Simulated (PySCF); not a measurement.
# Hf³⁺: atomic calculation

Hf³⁺, configuration 1s2 2s2 2p6 3s2 3p6 3d10 4s2 4p6 4d10 4f14 5s2 5p6 5d1, multiplicity 2. Computed at this level: unrestricted TPSS, cc-pVDZ-PP with ECP60, scalar-relativistic core potential (PySCF).

## Key numbers

```tsv
quantity	value
outcome	converged
total energy (valence electrons, under a core potential)	−46.837704 hartree
⟨S²⟩	0.750
⟨L²⟩	6.00
SCF iterations	4
hardware	1 thread of Arm Neoverse V1, 23 GiB of memory available, shared host
wall time	0.87 s
```

## Input file
```python
from pyscf import gto, scf, dft, mp, cc
import basis_set_exchange as bse
txt = bse.get_basis("cc-pVDZ-PP", elements=["Hf"], fmt="nwchem", header=False)
cut = txt.index("\nECP")
mol = gto.M(atom="Hf 0 0 0", charge=3, spin=1, symmetry="D2h",
            basis=gto.basis.parse(txt[:cut]),
            ecp={"Hf": gto.basis.parse_ecp(txt[cut:])})
mf = dft.UKS(mol, xc="TPSS")
mf.irrep_nelec = {'Ag': (1, 1), 'B1g': (1, 0), 'B1u': (1, 1), 'B2u': (1, 1), 'B3u': (1, 1)}
mf.kernel()
```

The script is an equivalent of what the driver set up; the driver started from orbitals of its own, so the log can be shorter than this script's would be, and it computed the properties (radii, ⟨L²⟩, response) afterwards. It held the occupations shell by shell, which the script's counts by irreducible representation don't always enforce.

Launched within a batch (the task file carries these settings):
```bash
OMP_NUM_THREADS=1 python <driver script> TASK.json OUT
```

## The program's output (extracts)
```
damping factor = 0
level_shift factor = 0
DIIS = <class 'pyscf.scf.diis.CDIIS'>
diis_start_cycle = 1
diis_space = 10
diis_damp = 0
SCF conv_tol = 1e-09
SCF conv_tol_grad = None
number electrons alpha = 5  beta = 4
XC functionals = TPSS
    J. Tao, J. P. Perdew, V. N. Staroverov, and G. E. Scuseria.,  Phys. Rev. Lett. 91, 146401 (2003)
    J. P. Perdew, J. Tao, V. N. Staroverov, and G. E. Scuseria.,  J. Chem. Phys. 120, 6898 (2004)
    J. Tao, J. P. Perdew, V. N. Staroverov, and G. E. Scuseria.,  Phys. Rev. Lett. 91, 146401 (2003)
    J. P. Perdew, J. Tao, V. N. Staroverov, and G. E. Scuseria.,  J. Chem. Phys. 120, 6898 (2004)
cycle= 1 E= -46.837672434491  delta_E= -0.00203  |g|= 0.00921  |ddm|=  1.2
cycle= 2 E= -46.8377024964691  delta_E= -3.01e-05  |g|= 0.00207  |ddm|= 0.175
cycle= 3 E= -46.8377040217786  delta_E= -1.53e-06  |g|= 2.93e-05  |ddm|= 0.0334
cycle= 4 E= -46.8377040221206  delta_E= -3.42e-10  |g|= 1.67e-06  |ddm|= 0.000251
converged SCF energy = -46.8377040221206  <S^2> = 0.75028571  2S+1 = 2.0002857
```

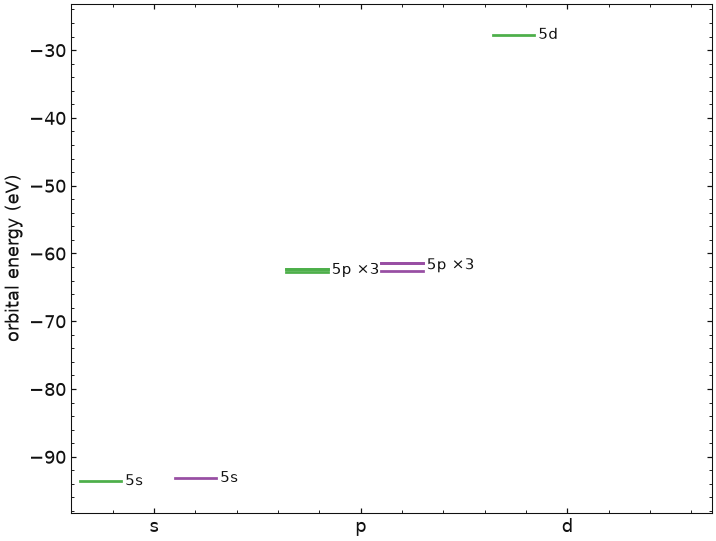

Figure 1. Orbital energies of the mean field, from the top down to −93.6 eV, by angular momentum, α spin at the left of each column and β at the right; ×n counts the orbitals under one label. The highest filled orbital is 5d α at −27.8 eV, the lowest empty one d α at −27.2 eV.
